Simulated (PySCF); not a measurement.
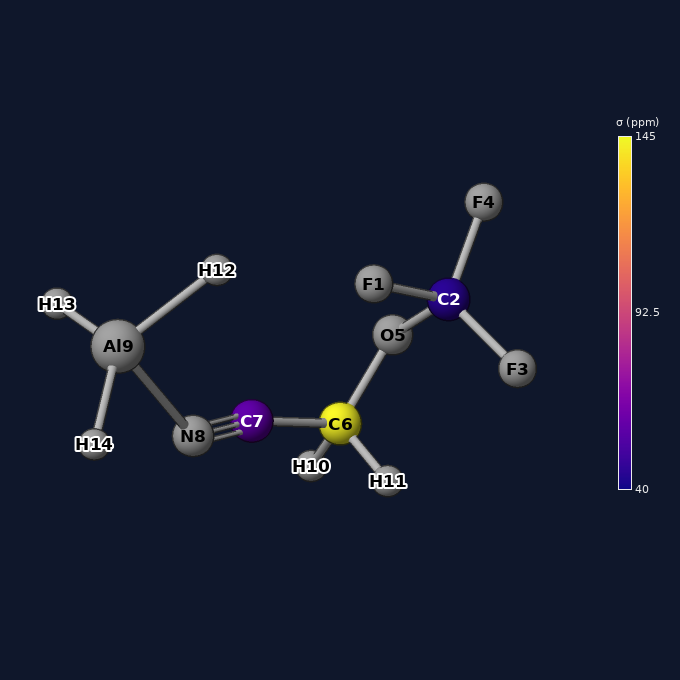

Atoms are coloured by their isotropic NMR shieldings (C only, the others grey). Geometry: a frame of a GFN2-xTB molecular-dynamics simulation, not a minimum. Level of theory: GIAO PBE0/pcSseg-1 NMR shielding, non-relativistic, gas phase (PySCF 2.14.0).

List the isotropic NMR shieldings of the C atoms.

```csv
atom,σ (ppm)
C2,45.0
C6,142.6
C7,58.2
```

The PBE0/pcSseg-1 NMR shielding run behind this (14 atoms in its input) needed 72 s of wall time on one thread (processor not recorded).
